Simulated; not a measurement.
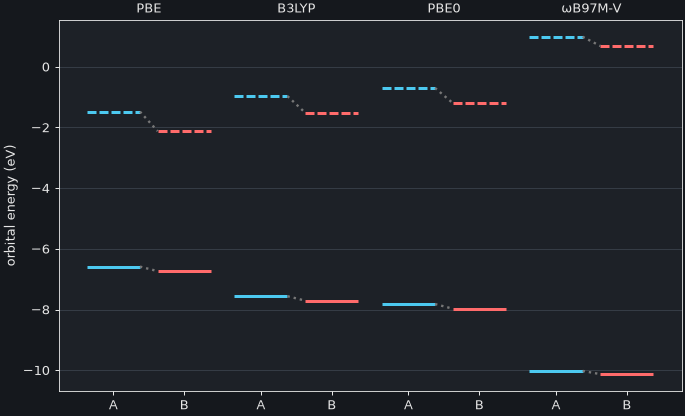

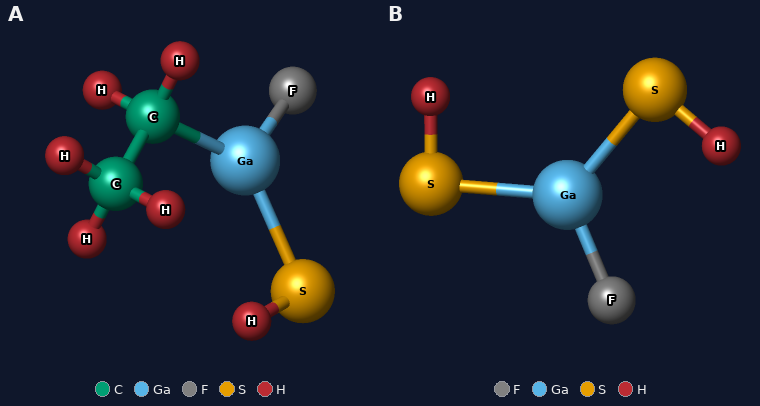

One change: A, C₂H₆FGaS (SMILES C[CH2][Ga]([F])[SH]), becomes B, GaH₂S₂F (SMILES [F][Ga]([SH])[SH]). C₂H₅ on Ga is replaced by SH. HOMO (solid) and LUMO (dashed) computed in def2-TZVPP at PBE0-D4/def2-TZVP geometries, both minima by their frequencies, gas phase. Empty levels above zero depend strongly on the basis.

### What does the change do to HOMO and LUMO?

PBE: the HOMO falls by 0.15 eV, the LUMO falls by 0.64 eV, and the separation goes from 5.11 to 4.61 eV. B3LYP: the HOMO falls by 0.15 eV, the LUMO falls by 0.55 eV, and the separation goes from 6.59 to 6.19 eV. PBE0: the HOMO falls by 0.15 eV, the LUMO falls by 0.50 eV, and the separation goes from 7.12 to 6.78 eV. ωB97M-V: the HOMO falls by 0.11 eV, the LUMO falls by 0.30 eV, and the separation goes from 11.01 to 10.81 eV.

### Do the functionals agree on the effect?

They agree on the direction for both levels; the HOMO shift lies between −0.15 and −0.11 eV and the LUMO shift between −0.64 and −0.30 eV, while the separations themselves differ by up to 6.2 eV between functionals.

Caveats: one conformer of each flexible molecule.
